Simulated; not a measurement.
**Single-point calculation of ClF**

System: ClF.
Method: wB97M-V/pcseg-1, RKS.

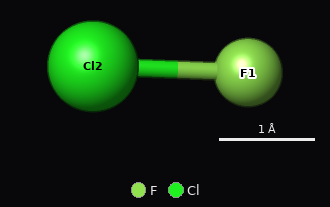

The structure as given in the input (ball-and-stick view, seen at a tilt; atoms are numbered from 1 in the order of the input).

**The input**
```yaml
crystal:
  periodic: [false, false, false]
  atoms:
    - {symbol: F, position_ang: [-4.830160, 2.521000, -0.958400]}
    - {symbol: Cl, position_ang: [-4.761070, 3.596840, -2.249820]}
basis:
  gaussian:
    orbitals: pcseg-1.json
    ghost_atoms: [{symbol: F, position_ang: [0.166300, 1.246800, 0.229400]}, {symbol: Si, position_ang: [-0.594900, -0.046400, -0.330100]}, {symbol: F, position_ang: [0.428600, -1.200400, 0.100700]}]
total_charge: 0
hamiltonian:
  xc: {name: wB97M-V}
```

Command:
```bash
dft run run.yaml --threads 1 --pin off --max-ram 2610MiB --events-out events.jsonl --progress --plain --runs-dir runs
```

**Output**
```
Functional definition: wB97M-V
  name "wB97M-V"
  parameter omega = 0.3/bohr
  parameter cx = 0.15
  parameter cx01 = 1.007
  parameter cx10 = 0.259
  parameter css00 = 0.443
  parameter css04 = -1.437
  parameter css10 = -4.535
  parameter css20 = -3.390
  parameter css43 = 4.278
  parameter cos00 = 1.000
  parameter cos10 = 1.358
  parameter cos20 = 2.924
  parameter cos21 = -8.812
  parameter cos60 = -1.390
  parameter cos61 = 9.142
  parameter b = 6.0
  parameter c = 0.01
  gx(w, u) = 1 - cx + cx01*u + cx10*w
  gss(w, u) = css00 + css04*u^4 + css10*w + css20*w^2 + css43*w^4*u^3
  gos(w, u) = cos00 + cos10*w + (cos20 + cos21*u)*w^2 + (cos60 + cos61*u)*w^6
  exchange = spin_sum(e_x_unif_sr(omega)*gx(b97_w, b97_u_x)) + cx*exact_x_sr(omega) + exact_x_lr(omega)
  correlation = spin_sum(e_c_pw_mod_same_spin*gss(b97_w, b97_u_same))
      + integral(e_c_pw_mod_opposite_spin*gos(b97_w_opposite, b97_u_opposite)) + vv10(b, c)
723 factors; their error is unknown
145 factors; integrals over basis functions are off by at most 4.9e-5 eV
mean field evaluation 1: about -15233.9395 eV, gradient 1.8e1 eV
mean field evaluation 2: about -15234.0553 eV, gradient 1.8e1 eV
mean field evaluation 4: about -15234.5330 eV, gradient 2.9e-1 eV
mean field evaluation 8: about -15234.5714 eV, gradient 7.9e-2 eV
mean field -15234.57138717 eV, -559.8601721152 hartree, gradient 3.2e-5 eV, S^2 0.000000; 0 other end points of the search recorded, 0 dependent functions left out
reference -15234.57142590 eV, -559.8601735385 hartree; 13, 13 occupied and 65, 65 virtual orbitals, 723 factors
Total energy: -15234.57142590 eV, -559.8601735385 hartree
```

**Key numbers**

| quantity | value |
| --- | --- |
| outcome | converged |
| total energy | −559.860174 hartree |
| basis functions | 78 |
| SCF solution under orbital rotations | stable |
| hardware | 1 thread of Intel Xeon @ 2.70GHz, 189 GiB of memory available, shared host |
| wall time | 6.3 s |
| peak memory | 0.18 GiB |
